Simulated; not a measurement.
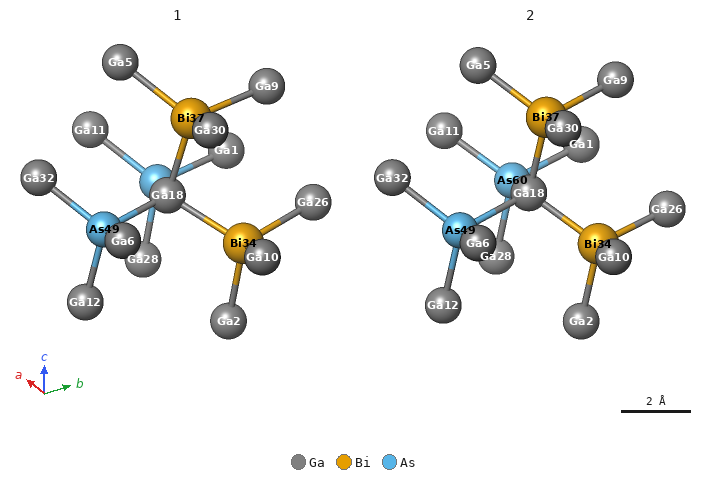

Two geometries of crystalline Ga32Bi8As24 (a generated structure, set up in P1), drawn at one scale. One is the start of a relaxation, the other its converged end. Style: ball-and-stick. Shown: the atoms within 4.2 Å of the atom that moves most (axes of the cell of the calculation (origin shifted)), from a free direction.

Level of theory: DFT, PBEsol, PAW, plane waves. Set-up: plane-wave cutoff 420 eV; k-point mesh 1 × 1 × 1; mesh shifted by (0.25, 0.25, 0.25); no spin polarisation; cell relaxed at fixed shape; force threshold 0.03 eV/Å; at most 80 steps.

Q: Which of the two is the end point?

A: Structure 1 is the relaxed one. After 5 geometry steps the energy has fallen by 64.3 meV per atom. Largest force component: 2.4 eV/Å at the start, 0.022 eV/Å at the end. The pressure goes from 0.80 to 0.01 GPa. The largest moves relative to the cell, 0.26 Å, are those of Ga18 and Ga25. Ga18 goes roughly along −b. By element the largest moves are Ga 0.26 Å, As 0.17 Å, Bi 0.10 Å. Cell: a = b = c 11.659 → 11.648 Å (−0.1 %). Volume −0.3 %. Among the contacts that change: Ga10–Bi34 2.517 → 2.707 Å, Ga26–Bi34 2.505 → 2.674 Å, Ga5–Bi37 2.525 → 2.658 Å, Ga18–Bi37 2.512 → 2.642 Å. Bond angles that change, for instance: As49–Ga18–As60 108.9° → 117.8°, Bi34–Ga18–Bi37 107.8° → 99.4°, Ga1–As60–Ga18 109.2° → 114.8°. The space group stays P1 (No. 1). The run took 11 s on 1 × NVIDIA GB300 with 8 threads of Arm Neoverse-V2, peak memory 2.3 GiB.
